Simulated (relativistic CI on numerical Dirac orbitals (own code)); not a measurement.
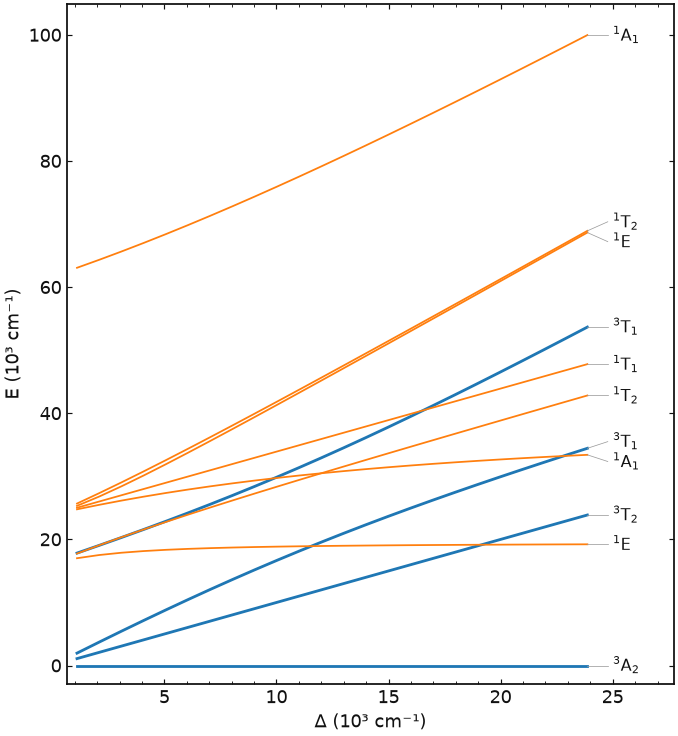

Energies of the terms of d² in a tetrahedral field as Δ is swept, with B = 1,100 cm⁻¹, C = 5,360 cm⁻¹. Parametric ligand-field model of a d shell (Racah B and C, crystal field, no spin-orbit coupling), computed by exact diagonalisation. Parity subscripts are left off.

Q: Describe the ground state along the sweep.

A: The ground term is ³A₂ over the whole range. At Δ = 9,020 cm⁻¹ the lowest spin-allowed transitions from ³A₂ go to ³T₂ at 9,020 cm⁻¹ (1110 nm), ³T₁ at 15,200 cm⁻¹ (659 nm) and ³T₁ at 28,400 cm⁻¹ (352 nm).
